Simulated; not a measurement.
# Simulated STM of Rh(100)-(2x1)-Pb surface alloy, part 3 of 3

What would an STM show on Rh(100)-(2x1)-Pb surface alloy at several biases?

Plane-wave DFT, PBE, built-in PAW (the session's first sound run).

So far, work function, upper face (eV): step 2 (relaxing the slab) 4.04.

### 3. Band densities for the images (continued)

Level of this step: plane-wave DFT, PBE, built-in PAW; Tersoff-Hamann images.

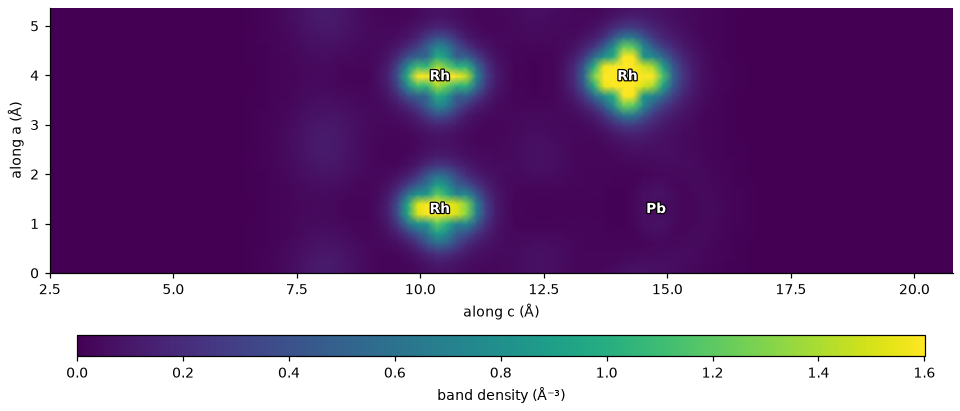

Band density in the ca plane at fractional y = 0.000, with atoms of Rh and Pb within 0.2 Å of it. The map starts off the cell's origin, so that atoms lie inside it. The far vacuum is left out of the map.

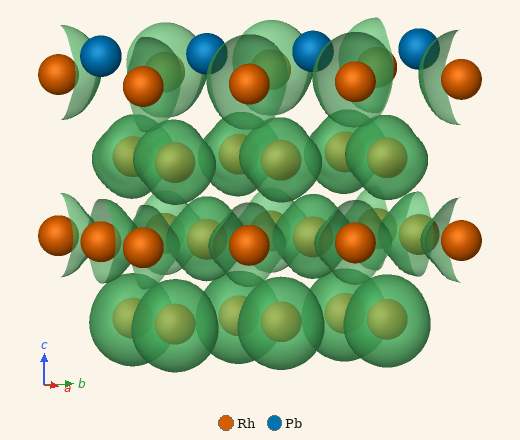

Surface of band density = 0.21 Å⁻³, which holds about 70 % of the integral of its size. 1×3×1 cells are drawn.

By hand: a state at energy E under a flat barrier decays with κ = 0.512 √(barrier in eV) Å⁻¹. For the window at +0.3 V the mean barrier is 4.06 − (+0.15) = 3.91 eV, so κ = 1.01 Å⁻¹ for states at the zone centre; the fit gives 1.12 Å⁻¹. It is larger, as for states with momentum along the surface, which decay faster.

Over the biases and setpoints the corrugation runs from 0.10 to 0.58 Å.

### 4. The same run with other settings

A run with a changed input: it repeats the earlier run that gave the images with kpoints.mp_grid.grid from [12, 22, 1] to [3, 6, 1]; its output block differs too.

input.yaml

```yaml
crystal:
  lattice:
    - [5.374011537, 0.0, 0.0]
    - [0.0, 2.6870057685, 0.0]
    - [0.0, 0.0, 23.064]
  atoms:
    - { symbol: Rh, position: [0.25, 0.5, 0.3685397156] }
    - { symbol: Rh, position: [0.75, 0.5, 0.3685397156] }
    - { symbol: Rh, position: [0.0, 0.0, 0.4509191814] }
    - { symbol: Rh, position: [0.5, 0.0, 0.4509191814] }
    - { symbol: Rh, position: [0.25207565, 0.5, 0.5336030681] }
    - { symbol: Rh, position: [0.74792435, 0.5, 0.5336030681] }
    - { symbol: Rh, position: [0.0, 0.0, 0.6156158216] }
    - { symbol: Pb, position: [0.5, 0.0, 0.6404794686] }
kpoints:
  mp_grid: { grid: [3, 6, 1] }
hamiltonian:
  xc: pbe
scf:
  occupations: { method: fermi_dirac, width: 0.05 }
  convergence: { dr2_threshold: 1.0e-09 }
  n_extra_bands: 18
efield:
  axis: 3
  dipole_correction: true
  ramp_position: 0.97
  ramp_width: 0.06
output:
  band_densities: [{ e_range: [-1.0, 0] }, { e_range: [0, 1.0] }]
  write_potential: true
  write_density: true
  volumetric_format: npy
```

The run is started by

```
> dft run input.yaml --threads 2 --pin off --max-ram 3072MiB --backend cpu --events-out ev --progress --plain --runs-dir out
```

Numbers of over 12 decimals in the logs are rounded to 6 here.

Output:

```text
[...]
Crystal: 8 atoms, lattice volume = 333.044 Å³
Basis set: ecut = 420 eV, 6525 PW (Γ)
Bands: 85, of which v1, the nominal top of the filled ones, is band 67 counted from 1 (66 counted from 0)
Symmetry: 4 space group operations
[...]
k-points: 8 of 18
[...]
SCF iter   1: F=—  HF=-56722.939529 eV  |F-HF|=—  |Δ(HF+E_count)|=         —  Δρ=1.28e-2  dr2=5.47e0  ethr=1.77e-3  p=0.111 e·Å  D=6.01e-2 V/Å  ΔV_dip=-1.39 eV  dr2_dipole=1.93e0  V_vac-E_F(+/−)=3.44/4.82 eV  ⟨swp⟩=8.6  Hψ=3280  notcnv=0  defer=20
[...]
SCF iter  13: F=-56722.834658 eV  HF=-56722.834658 eV  |F-HF|=3.03e-9  |Δ(HF+E_count)|=   1.36e-8  Δρ=3.62e-7  dr2=8.55e-10  ethr=1.00e-12  p=0.081 e·Å  D=4.40e-2 V/Å  ΔV_dip=-1.01 eV  dr2_dipole=1.63e-11  V_vac-E_F(+/−)=4.00/5.02 eV  ⟨swp⟩=14.6  Hψ=2569  notcnv=0
SCF 1 converged in 13 iterations: F = -56722.834658 eV  dr2 = 8.55e-10
[...]
SCF converged after 13 iterations
Free energy (F): -56722.834658 eV
[...]
Internal energy: -56722.734527 eV  (E = F + TS)
E sigma→0 (E₀):  -56722.784592 eV
Entropy (-TS):   -0.100131 eV (-12.516 meV/atom)
Fermi energy:    4.607326 eV
Dipole field:    D = 0.044007 V/Å  (p = 0.080997 e·Å, saw-weighted, corrected)
Work function:   Φ+ = 4.0017 eV   Φ− = 5.0167 eV
[...]
--- Band table (eV; the first three rows and the last of 8) ---
  k-point 0: bands = [... 63 lower, 4.0012, 4.4382, 4.4651, 4.7950, 4.8563, 5.0963, 5.1095, 5.2266, ... 14 higher]
  k-point 1: bands = [... 63 lower, 4.0188, 4.1041, 4.2856, 4.3704, 4.5826, 4.8989, 5.1238, 5.3466, ... 14 higher]
  k-point 2: bands = [... 63 lower, 4.1602, 4.5535, 4.6548, 4.6964, 4.9997, 5.0102, 5.0970, 5.4672, ... 14 higher]
  k-point 7: bands = [... 63 lower, 4.6887, 4.6955, 4.7724, 4.9194, 5.1062, 5.2054, 5.4593, 7.3419, ... 14 higher]
--- Band densities, each state counted as filled ---
  window                                       electrons  max residual (eV)  cut levels
  e_range: [-1, 0]                             13.555556             3.2e-6           0
  e_range: [0, 1]                              11.000000             4.7e-4           0
```

Wall time 16 s (2 threads of AMD EPYC 7R43, shared host); peak memory 0.78 GiB.

| quantity | this run | earlier run | difference |
| --- | --- | --- | --- |
| work function, upper face (eV) | 4.002 | 4.056 | -0.055 |
| work function, lower face (eV) | 5.017 | 5.015 | 0.0019 |
| dipole along the normal (e·Å) | 0.08100 | 0.07648 | 0.0045 |
| decay constant at -1 V (Å⁻¹) | 1.185 | 1.172 | 0.013 |
| corrugation at -1 V, setpoint from 3.5 Å (Å) | 0.1009 | 0.1016 | -7.3e-4 |
| decay constant at +1 V (Å⁻¹) | 0.9864 | 1.036 | -0.049 |
| corrugation at +1 V, setpoint from 3.5 Å (Å) | 0.4786 | 0.4778 | 8.5e-4 |

What moves beyond 0.01 in its unit (for the dipole 0.5 % and 5e-5 e·Å, for corrugations under 0.1 Å a tenth of their size): dipole along the normal (+0.00452 e·Å), work function, upper face (-0.0547 eV), decay constant at +1 V (-0.0492 Å⁻¹) and decay constant at -1 V (+0.0134 Å⁻¹).

The change shows in the results, which are not taken further.

### 5. What came out

- work function: 4.06 eV
- filled states, sample bias -0.3 V, setpoint the mean density at 3.5 Å: corrugation 0.54 Å, highest over Pb
- filled states, sample bias -1 V, setpoint the mean density at 3.5 Å: corrugation 0.10 Å, highest over Pb
- filled states, sample bias -2 V, setpoint the mean density at 3.5 Å: corrugation 0.14 Å, highest over Pb
- empty states, sample bias +0.3 V, setpoint the mean density at 3.5 Å: corrugation 0.41 Å, highest over Pb
- empty states, sample bias +1 V, setpoint the mean density at 3.5 Å: corrugation 0.48 Å, highest over Pb
- empty states, sample bias +2 V, setpoint the mean density at 3.5 Å: corrugation 0.58 Å, highest over Pb

What this shows: The bright spots lie over Pb in the filled states and over Pb in the empty states, with corrugations from 0.10 to 0.58 Å. Between 3 and 5 Å the density falls as exp(−2κz) with κ from 0.93 to 1.20 Å⁻¹, so the current drops by a factor of 6.5 to 11 per ångström. The Tersoff-Hamann model takes an s-wave tip and leaves out forces between tip and sample. The in-plane cell was held at the value typed in, not relaxed. Spin-orbit coupling is left out, which matters for the bands of elements this heavy.

[Logs are printed without paths, hosts, clocks, repeated set-up lines and the standing remarks that a program may print on its own settings, such as how far it seeks lower states.]

[Hosts, paths, dates, database ids (printed as entryN), source tags and the programs' standing remarks are cut or masked in the printed files.]
